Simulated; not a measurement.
## Molecular dynamics, with input and output: CH5O (part 2 of 5)

CH5O, multiplicity 2; UKS PBE0/def2-SVP. It belongs to a series of runs on one base structure; here: dynamics from the highest image of the converged band.

Geometry of the input (Å):
```
H  -0.8694  -0.3302  -0.4803
C  0.2145  -0.2418  0.2922
O  1.1191  0.6485  -0.2104
H  -1.6579  -0.3650  -1.0639
H  0.6176  -1.2624  0.2572
H  -0.2161  0.0071  1.2782
H  0.7923  1.5438  -0.0729
```

The program's output, continued:
```
md step   114: t =    57.00 fs  T =   528.4 K  F+E_penalty+E_count = -3156.43731771 eV  E_kin = 0.341491 eV  conserved = -3156.09582663 eV  (25 SCF iters)
md step   115: t =    57.50 fs  T =   539.4 K  F+E_penalty+E_count = -3156.44433269 eV  E_kin = 0.348588 eV  conserved = -3156.09574464 eV  (27 SCF iters)
md step   116: t =    58.00 fs  T =   546.1 K  F+E_penalty+E_count = -3156.44872624 eV  E_kin = 0.352955 eV  conserved = -3156.09577122 eV  (26 SCF iters)
md step   117: t =    58.50 fs  T =   548.1 K  F+E_penalty+E_count = -3156.45012648 eV  E_kin = 0.354206 eV  conserved = -3156.09592055 eV  (26 SCF iters)
md step   118: t =    59.00 fs  T =   542.1 K  F+E_penalty+E_count = -3156.44639224 eV  E_kin = 0.350331 eV  conserved = -3156.09606149 eV  (27 SCF iters)
md step   119: t =    59.50 fs  T =   525.3 K  F+E_penalty+E_count = -3156.43552552 eV  E_kin = 0.339488 eV  conserved = -3156.09603754 eV  (29 SCF iters)
md step   120: t =    60.00 fs  T =   498.5 K  F+E_penalty+E_count = -3156.41796731 eV  E_kin = 0.322160 eV  conserved = -3156.09580731 eV  (27 SCF iters)
md step   121: t =    60.50 fs  T =   466.9 K  F+E_penalty+E_count = -3156.39723678 eV  E_kin = 0.301764 eV  conserved = -3156.09547267 eV  (26 SCF iters)
md step   122: t =    61.00 fs  T =   438.3 K  F+E_penalty+E_count = -3156.37844263 eV  E_kin = 0.283247 eV  conserved = -3156.09519537 eV  (25 SCF iters)
md step   123: t =    61.50 fs  T =   418.9 K  F+E_penalty+E_count = -3156.36584932 eV  E_kin = 0.270756 eV  conserved = -3156.09509292 eV  (24 SCF iters)
md step   124: t =    62.00 fs  T =   411.4 K  F+E_penalty+E_count = -3156.36107120 eV  E_kin = 0.265889 eV  conserved = -3156.09518257 eV  (25 SCF iters)
md step   125: t =    62.50 fs  T =   413.6 K  F+E_penalty+E_count = -3156.36272720 eV  E_kin = 0.267325 eV  conserved = -3156.09540234 eV  (26 SCF iters)
md step   126: t =    63.00 fs  T =   420.4 K  F+E_penalty+E_count = -3156.36734281 eV  E_kin = 0.271684 eV  conserved = -3156.09565917 eV  (28 SCF iters)
md step   127: t =    63.50 fs  T =   425.4 K  F+E_penalty+E_count = -3156.37080784 eV  E_kin = 0.274944 eV  conserved = -3156.09586405 eV  (28 SCF iters)
md step   128: t =    64.00 fs  T =   423.8 K  F+E_penalty+E_count = -3156.36983969 eV  E_kin = 0.273898 eV  conserved = -3156.09594125 eV  (27 SCF iters)
md step   129: t =    64.50 fs  T =   413.8 K  F+E_penalty+E_count = -3156.36324237 eV  E_kin = 0.267408 eV  conserved = -3156.09583454 eV  (28 SCF iters)
md step   130: t =    65.00 fs  T =   398.0 K  F+E_penalty+E_count = -3156.35278310 eV  E_kin = 0.257244 eV  conserved = -3156.09553943 eV  (29 SCF iters)
md step   131: t =    65.50 fs  T =   383.7 K  F+E_penalty+E_count = -3156.34316616 eV  E_kin = 0.248014 eV  conserved = -3156.09515224 eV  (29 SCF iters)
md step   132: t =    66.00 fs  T =   380.0 K  F+E_penalty+E_count = -3156.34043195 eV  E_kin = 0.245562 eV  conserved = -3156.09486955 eV  (26 SCF iters)
md step   133: t =    66.50 fs  T =   393.1 K  F+E_penalty+E_count = -3156.34891669 eV  E_kin = 0.254038 eV  conserved = -3156.09487878 eV  (27 SCF iters)
md step   134: t =    67.00 fs  T =   422.8 K  F+E_penalty+E_count = -3156.36844993 eV  E_kin = 0.273244 eV  conserved = -3156.09520607 eV  (27 SCF iters)
md step   135: t =    67.50 fs  T =   461.5 K  F+E_penalty+E_count = -3156.39398199 eV  E_kin = 0.298299 eV  conserved = -3156.09568347 eV  (27 SCF iters)
md step   136: t =    68.00 fs  T =   498.2 K  F+E_penalty+E_count = -3156.41809354 eV  E_kin = 0.322012 eV  conserved = -3156.09608137 eV  (26 SCF iters)
md step   137: t =    68.50 fs  T =   523.3 K  F+E_penalty+E_count = -3156.43449279 eV  E_kin = 0.338231 eV  conserved = -3156.09626154 eV  (26 SCF iters)
md step   138: t =    69.00 fs  T =   532.3 K  F+E_penalty+E_count = -3156.44023600 eV  E_kin = 0.344018 eV  conserved = -3156.09621765 eV  (26 SCF iters)
md step   139: t =    69.50 fs  T =   526.0 K  F+E_penalty+E_count = -3156.43596159 eV  E_kin = 0.339943 eV  conserved = -3156.09601907 eV  (27 SCF iters)
md step   140: t =    70.00 fs  T =   509.2 K  F+E_penalty+E_count = -3156.42487268 eV  E_kin = 0.329126 eV  conserved = -3156.09574710 eV  (27 SCF iters)
md step   141: t =    70.50 fs  T =   488.8 K  F+E_penalty+E_count = -3156.41141583 eV  E_kin = 0.315942 eV  conserved = -3156.09547335 eV  (26 SCF iters)
md step   142: t =    71.00 fs  T =   471.6 K  F+E_penalty+E_count = -3156.40004501 eV  E_kin = 0.304775 eV  conserved = -3156.09526995 eV  (25 SCF iters)
md step   143: t =    71.50 fs  T =   462.3 K  F+E_penalty+E_count = -3156.39400878 eV  E_kin = 0.298797 eV  conserved = -3156.09521164 eV  (25 SCF iters)
md step   144: t =    72.00 fs  T =   462.4 K  F+E_penalty+E_count = -3156.39419479 eV  E_kin = 0.298852 eV  conserved = -3156.09534258 eV  (25 SCF iters)
md step   145: t =    72.50 fs  T =   468.7 K  F+E_penalty+E_count = -3156.39854098 eV  E_kin = 0.302919 eV  conserved = -3156.09562214 eV  (27 SCF iters)
md step   146: t =    73.00 fs  T =   474.8 K  F+E_penalty+E_count = -3156.40275624 eV  E_kin = 0.306847 eV  conserved = -3156.09590938 eV  (26 SCF iters)
md step   147: t =    73.50 fs  T =   474.2 K  F+E_penalty+E_count = -3156.40249876 eV  E_kin = 0.306467 eV  conserved = -3156.09603164 eV  (26 SCF iters)
md step   148: t =    74.00 fs  T =   464.2 K  F+E_penalty+E_count = -3156.39594067 eV  E_kin = 0.300031 eV  conserved = -3156.09590999 eV  (26 SCF iters)
md step   149: t =    74.50 fs  T =   447.6 K  F+E_penalty+E_count = -3156.38489117 eV  E_kin = 0.289258 eV  conserved = -3156.09563340 eV  (26 SCF iters)
md step   150: t =    75.00 fs  T =   430.2 K  F+E_penalty+E_count = -3156.37345539 eV  E_kin = 0.278063 eV  conserved = -3156.09539199 eV  (25 SCF iters)
md step   151: t =    75.50 fs  T =   417.6 K  F+E_penalty+E_count = -3156.36523719 eV  E_kin = 0.269922 eV  conserved = -3156.09531568 eV  (24 SCF iters)
md step   152: t =    76.00 fs  T =   411.6 K  F+E_penalty+E_count = -3156.36139307 eV  E_kin = 0.266008 eV  conserved = -3156.09538499 eV  (26 SCF iters)
md step   153: t =    76.50 fs  T =   410.6 K  F+E_penalty+E_count = -3156.36086565 eV  E_kin = 0.265379 eV  conserved = -3156.09548636 eV  (25 SCF iters)
md step   154: t =    77.00 fs  T =   412.4 K  F+E_penalty+E_count = -3156.36203890 eV  E_kin = 0.266511 eV  conserved = -3156.09552770 eV  (26 SCF iters)
md step   155: t =    77.50 fs  T =   415.7 K  F+E_penalty+E_count = -3156.36415161 eV  E_kin = 0.268658 eV  conserved = -3156.09549405 eV  (25 SCF iters)
md step   156: t =    78.00 fs  T =   421.1 K  F+E_penalty+E_count = -3156.36758625 eV  E_kin = 0.272157 eV  conserved = -3156.09542902 eV  (25 SCF iters)
md step   157: t =    78.50 fs  T =   429.9 K  F+E_penalty+E_count = -3156.37323961 eV  E_kin = 0.277847 eV  conserved = -3156.09539232 eV  (23 SCF iters)
md step   158: t =    79.00 fs  T =   442.8 K  F+E_penalty+E_count = -3156.38160242 eV  E_kin = 0.286174 eV  conserved = -3156.09542891 eV  (22 SCF iters)
md step   159: t =    79.50 fs  T =   458.8 K  F+E_penalty+E_count = -3156.39205007 eV  E_kin = 0.296497 eV  conserved = -3156.09555326 eV  (23 SCF iters)
md step   160: t =    80.00 fs  T =   474.8 K  F+E_penalty+E_count = -3156.40261970 eV  E_kin = 0.306878 eV  conserved = -3156.09574173 eV  (23 SCF iters)
md step   161: t =    80.50 fs  T =   486.6 K  F+E_penalty+E_count = -3156.41040120 eV  E_kin = 0.314469 eV  conserved = -3156.09593206 eV  (25 SCF iters)
md step   162: t =    81.00 fs  T =   489.7 K  F+E_penalty+E_count = -3156.41253896 eV  E_kin = 0.316505 eV  conserved = -3156.09603383 eV  (25 SCF iters)
md step   163: t =    81.50 fs  T =   482.2 K  F+E_penalty+E_count = -3156.40763264 eV  E_kin = 0.311667 eV  conserved = -3156.09596517 eV  (25 SCF iters)
md step   164: t =    82.00 fs  T =   466.1 K  F+E_penalty+E_count = -3156.39696306 eV  E_kin = 0.301257 eV  conserved = -3156.09570632 eV  (25 SCF iters)
md step   165: t =    82.50 fs  T =   447.7 K  F+E_penalty+E_count = -3156.38469910 eV  E_kin = 0.289349 eV  conserved = -3156.09535049 eV  (25 SCF iters)
md step   166: t =    83.00 fs  T =   435.2 K  F+E_penalty+E_count = -3156.37638473 eV  E_kin = 0.281294 eV  conserved = -3156.09509029 eV  (23 SCF iters)
md step   167: t =    83.50 fs  T =   434.6 K  F+E_penalty+E_count = -3156.37599876 eV  E_kin = 0.280895 eV  conserved = -3156.09510366 eV  (23 SCF iters)
md step   168: t =    84.00 fs  T =   445.5 K  F+E_penalty+E_count = -3156.38331662 eV  E_kin = 0.287909 eV  conserved = -3156.09540722 eV  (23 SCF iters)
md step   169: t =    84.50 fs  T =   460.9 K  F+E_penalty+E_count = -3156.39369489 eV  E_kin = 0.297874 eV  conserved = -3156.09582086 eV  (25 SCF iters)
md step   170: t =    85.00 fs  T =   471.4 K  F+E_penalty+E_count = -3156.40076099 eV  E_kin = 0.304664 eV  conserved = -3156.09609709 eV  (24 SCF iters)
md step   171: t =    85.50 fs  T =   470.4 K  F+E_penalty+E_count = -3156.40013316 eV  E_kin = 0.304039 eV  conserved = -3156.09609456 eV  (24 SCF iters)
md step   172: t =    86.00 fs  T =   457.7 K  F+E_penalty+E_count = -3156.39163875 eV  E_kin = 0.295797 eV  conserved = -3156.09584218 eV  (24 SCF iters)
md step   173: t =    86.50 fs  T =   438.6 K  F+E_penalty+E_count = -3156.37898213 eV  E_kin = 0.283499 eV  conserved = -3156.09548327 eV  (24 SCF iters)
md step   174: t =    87.00 fs  T =   421.5 K  F+E_penalty+E_count = -3156.36761921 eV  E_kin = 0.272443 eV  conserved = -3156.09517633 eV  (24 SCF iters)
md step   175: t =    87.50 fs  T =   413.5 K  F+E_penalty+E_count = -3156.36230313 eV  E_kin = 0.267276 eV  conserved = -3156.09502761 eV  (23 SCF iters)
md step   176: t =    88.00 fs  T =   418.2 K  F+E_penalty+E_count = -3156.36537402 eV  E_kin = 0.270302 eV  conserved = -3156.09507190 eV  (22 SCF iters)
md step   177: t =    88.50 fs  T =   434.6 K  F+E_penalty+E_count = -3156.37615324 eV  E_kin = 0.280870 eV  conserved = -3156.09528327 eV  (23 SCF iters)
md step   178: t =    89.00 fs  T =   457.6 K  F+E_penalty+E_count = -3156.39132813 eV  E_kin = 0.295737 eV  conserved = -3156.09559161 eV  (25 SCF iters)
md step   179: t =    89.50 fs  T =   480.0 K  F+E_penalty+E_count = -3156.40608786 eV  E_kin = 0.310194 eV  conserved = -3156.09589394 eV  (25 SCF iters)
md step   180: t =    90.00 fs  T =   494.7 K  F+E_penalty+E_count = -3156.41578865 eV  E_kin = 0.319715 eV  conserved = -3156.09607375 eV  (24 SCF iters)
md step   181: t =    90.50 fs  T =   497.8 K  F+E_penalty+E_count = -3156.41778133 eV  E_kin = 0.321735 eV  conserved = -3156.09604651 eV  (24 SCF iters)
md step   182: t =    91.00 fs  T =   490.2 K  F+E_penalty+E_count = -3156.41265965 eV  E_kin = 0.316835 eV  conserved = -3156.09582446 eV  (24 SCF iters)
md step   183: t =    91.50 fs  T =   477.2 K  F+E_penalty+E_count = -3156.40398063 eV  E_kin = 0.308438 eV  conserved = -3156.09554277 eV  (24 SCF iters)
md step   184: t =    92.00 fs  T =   465.4 K  F+E_penalty+E_count = -3156.39616430 eV  E_kin = 0.300783 eV  conserved = -3156.09538124 eV  (23 SCF iters)
md step   185: t =    92.50 fs  T =   458.6 K  F+E_penalty+E_count = -3156.39179143 eV  E_kin = 0.296371 eV  conserved = -3156.09542064 eV  (23 SCF iters)
md step   186: t =    93.00 fs  T =   456.1 K  F+E_penalty+E_count = -3156.39038197 eV  E_kin = 0.294800 eV  conserved = -3156.09558184 eV  (23 SCF iters)
md step   187: t =    93.50 fs  T =   454.6 K  F+E_penalty+E_count = -3156.38952123 eV  E_kin = 0.293802 eV  conserved = -3156.09571920 eV  (25 SCF iters)
md step   188: t =    94.00 fs  T =   450.7 K  F+E_penalty+E_count = -3156.38702473 eV  E_kin = 0.291273 eV  conserved = -3156.09575175 eV  (25 SCF iters)
md step   189: t =    94.50 fs  T =   443.4 K  F+E_penalty+E_count = -3156.38224396 eV  E_kin = 0.286550 eV  conserved = -3156.09569445 eV  (25 SCF iters)
md step   190: t =    95.00 fs  T =   433.8 K  F+E_penalty+E_count = -3156.37596293 eV  E_kin = 0.280364 eV  conserved = -3156.09559926 eV  (25 SCF iters)
md step   191: t =    95.50 fs  T =   424.2 K  F+E_penalty+E_count = -3156.36965361 eV  E_kin = 0.274152 eV  conserved = -3156.09550122 eV  (24 SCF iters)
md step   192: t =    96.00 fs  T =   416.9 K  F+E_penalty+E_count = -3156.36488250 eV  E_kin = 0.269465 eV  conserved = -3156.09541708 eV  (25 SCF iters)
md step   193: t =    96.50 fs  T =   414.0 K  F+E_penalty+E_count = -3156.36296196 eV  E_kin = 0.267593 eV  conserved = -3156.09536886 eV  (23 SCF iters)
md step   194: t =    97.00 fs  T =   416.5 K  F+E_penalty+E_count = -3156.36456559 eV  E_kin = 0.269177 eV  conserved = -3156.09538883 eV  (25 SCF iters)
md step   195: t =    97.50 fs  T =   423.6 K  F+E_penalty+E_count = -3156.36926525 eV  E_kin = 0.273773 eV  conserved = -3156.09549179 eV  (25 SCF iters)
md step   196: t =    98.00 fs  T =   432.8 K  F+E_penalty+E_count = -3156.37538285 eV  E_kin = 0.279742 eV  conserved = -3156.09564062 eV  (25 SCF iters)
md step   197: t =    98.50 fs  T =   440.8 K  F+E_penalty+E_count = -3156.38062460 eV  E_kin = 0.284880 eV  conserved = -3156.09574454 eV  (25 SCF iters)
md step   198: t =    99.00 fs  T =   445.2 K  F+E_penalty+E_count = -3156.38346944 eV  E_kin = 0.287757 eV  conserved = -3156.09571214 eV  (25 SCF iters)
md step   199: t =    99.50 fs  T =   447.1 K  F+E_penalty+E_count = -3156.38449084 eV  E_kin = 0.288956 eV  conserved = -3156.09553520 eV  (25 SCF iters)
these checks for a lower state are left out or cut short: starts, cluster_reference, orbital_swaps, neighbouring_geometries, increment
577 factors; integrals over basis functions are off by at most 2.8e-4 eV
mean field -3156.38639277 eV, -115.9950604587 hartree, gradient 4.9e-5 eV, S^2 0.750000; 0 other end points of the search recorded, 0 dependent functions left out
the calculation of the forces begins
reference -3156.38642609 eV, -115.9950616832 hartree; 10, 9 occupied and 43, 44 virtual orbitals, 577 factors
577 factors; integrals over basis functions are off by at most 2.8e-4 eV
mean field -3156.38639277 eV, -115.9950604587 hartree, gradient 4.9e-5 eV, S^2 0.750000; 1 other end points of the search recorded, 0 dependent functions left out
the calculation of the forces begins
reference -3156.38642609 eV, -115.9950616832 hartree; 10, 9 occupied and 43, 44 virtual orbitals, 577 factors
md step   200: t =   100.00 fs  T =   450.4 K  F+E_penalty+E_count = -3156.38639277 eV  E_kin = 0.291063 eV  conserved = -3156.09532966 eV  (24 SCF iters)
```

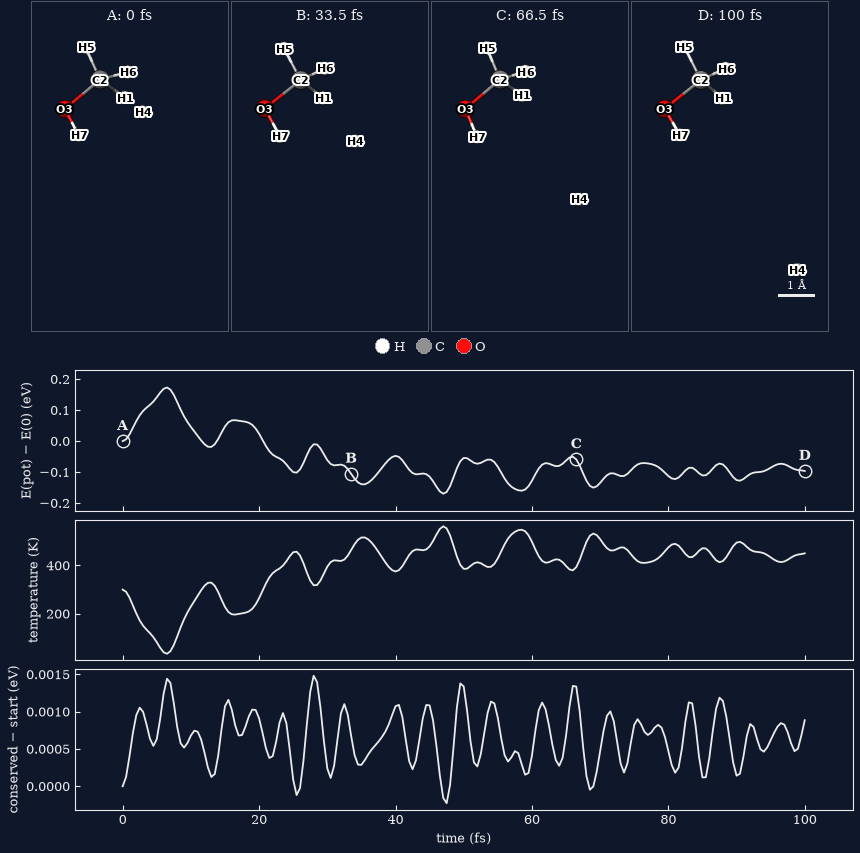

Frames of the molecular dynamics (ball-and-stick, seen at a tilt) above the curves, on which the letters mark them. The trajectory kept here has 201 frames over 100 fs. The temperature starts at 300 K, ranges from 34 to 562 K and averages 450 K over the second half. The potential energy ends 0.096 eV below its first value. The conserved quantity stays within 0.0017 eV. After an unweighted best fit of the last frame on the first, the root-mean-square displacement is 1.81 Å, and H4 has moved furthest (4.33 Å).

```
Total energy: -3156.38642609 eV, -115.9950616832 hartree
Atom 0 at    -0.548234    -0.564820    -0.056318 Å, force     1.023695    -0.263200     0.638892 eV/Å
Atom 1 at     0.418451    -0.292406     0.493226 Å, force    -0.425537    -0.472936    -0.482421 eV/Å
Atom 2 at     1.132298     0.668754    -0.217610 Å, force     0.612985    -0.687849     0.237847 eV/Å
Atom 3 at    -5.246972     0.160812    -4.241202 Å, force     0.000008    -0.000001     0.000004 eV/Å
Atom 4 at     1.112838    -1.134331     0.656431 Å, force    -0.439737    -0.312478    -0.401084 eV/Å
Atom 5 at     0.143512    -0.002759     1.516536 Å, force    -0.187043     0.412761     0.258193 eV/Å
Atom 6 at     0.565734     1.416178    -0.237703 Å, force    -0.584371     1.323703    -0.251430 eV/Å
Dipole moment:    -0.308021     0.071518     0.139076 e Å
```

Trajectory as extended XYZ (Å, eV, eV/Å), 101 of the 201 frames kept, from step=0 to step=200:
```
7
Properties=species:S:1:pos:R:3:forces:R:3 step=0 time_fs=0.0 energy=-3156.29011 temperature=300.0
H    -0.8694   -0.3302   -0.4803    0.0075   0.0014  -0.0009
C     0.2145   -0.2418    0.2922   -0.0062  -0.0024   0.0084
O     1.1191    0.6485   -0.2104    0.0051   0.0027  -0.0047
H    -1.6579   -0.3650   -1.0639   -0.0049   0.0000  -0.0016
H     0.6176   -1.2624    0.2572    0.0007  -0.0003  -0.0017
H    -0.2161    0.0071    1.2782    0.0000   0.0001   0.0004
H     0.7923    1.5438   -0.0729   -0.0022  -0.0013   0.0001
7
Properties=species:S:1:pos:R:3:forces:R:3 step=2 time_fs=1.0 energy=-3156.26855 temperature=267.3
H    -0.8674   -0.3059   -0.4796    0.0450  -0.1223   0.0335
C     0.2156   -0.2375    0.2894   -0.1860  -0.0987   0.1018
O     1.1184    0.6438   -0.2099   -0.2297   1.2174   0.1059
H    -1.6501   -0.3668   -1.0635   -0.0620   0.0281  -0.0399
H     0.6256   -1.2435    0.2752    0.0897  -0.4459  -0.1529
H    -0.2060   -0.0152    1.2802   -0.1017   0.2023   0.1466
H     0.7625    1.5481   -0.0685    0.4448  -0.7809  -0.1950
7
Properties=species:S:1:pos:R:3:forces:R:3 step=4 time_fs=2.0 energy=-3156.22535 temperature=201.3
H    -0.8650   -0.2828   -0.4786    0.0786  -0.2378   0.0662
C     0.2165   -0.2334    0.2868   -0.3481  -0.2969   0.2314
O     1.1176    0.6399   -0.2094   -0.3227   1.9683   0.1450
H    -1.6429   -0.3683   -1.0634   -0.1104   0.0523  -0.0724
H     0.6344   -1.2288    0.2917    0.1318  -0.7527  -0.2832
H    -0.1968   -0.0356    1.2835   -0.1732   0.3750   0.2308
H     0.7369    1.5452   -0.0659    0.7441  -1.1082  -0.3177
7
Properties=species:S:1:pos:R:3:forces:R:3 step=6 time_fs=3.0 energy=-3156.19239 temperature=150.3
H    -0.8618   -0.2620   -0.4769    0.1092  -0.3396   0.0972
C     0.2172   -0.2295    0.2843   -0.4507  -0.6745   0.4204
O     1.1165    0.6371   -0.2088   -0.2145   2.1499   0.1017
H    -1.6367   -0.3694   -1.0641   -0.1475   0.0720  -0.0972
H     0.6445   -1.2212    0.3055    0.0778  -0.8062  -0.3870
H    -0.1892   -0.0524    1.2889   -0.1959   0.5002   0.2154
H     0.7183    1.5320   -0.0663    0.8216  -0.9019  -0.3506
7
Properties=species:S:1:pos:R:3:forces:R:3 step=8 time_fs=4.0 energy=-3156.17304 temperature=119.8
H    -0.8575   -0.2443   -0.4743    0.1375  -0.4235   0.1267
C     0.2175   -0.2261    0.2822   -0.4817  -1.1978   0.6595
O     1.1154    0.6357   -0.2081    0.1059   1.7756  -0.0142
H    -1.6320   -0.3697   -1.0657   -0.1725   0.0866  -0.1138
H     0.6552   -1.2211    0.3156   -0.0736  -0.6082  -0.4634
H    -0.1835   -0.0645    1.2963   -0.1694   0.5707   0.1024
H     0.7075    1.5105   -0.0700    0.6538  -0.2033  -0.2972
7
Properties=species:S:1:pos:R:3:forces:R:3 step=10 time_fs=5.0 energy=-3156.14867 temperature=82.1
H    -0.8520   -0.2308   -0.4705    0.1644  -0.4867   0.1550
C     0.2175   -0.2238    0.2805   -0.4642  -1.7272   0.9012
O     1.1143    0.6352   -0.2074    0.5733   1.0117  -0.1677
H    -1.6289   -0.3692   -1.0684   -0.1865   0.0957  -0.1228
H     0.6652   -1.2267    0.3213   -0.2722  -0.2700  -0.5093
H    -0.1794   -0.0711    1.3047   -0.1105   0.5870  -0.0683
H     0.7027    1.4872   -0.0765    0.2956   0.7894  -0.1882
```

Cost: the PBE0/def2-SVP dynamics run behind this (7 atoms in its input) needed 4.6 min (wall time) on one thread of Arm Neoverse V2, with a peak memory of 0.11 GiB. Command: `dft run input.yaml --threads 1 --pin off --max-ram 2048MiB --backend cpu --events-out ev --progress --plain --runs-dir out`. The host was shared, so the time is rough. The program was a development build.
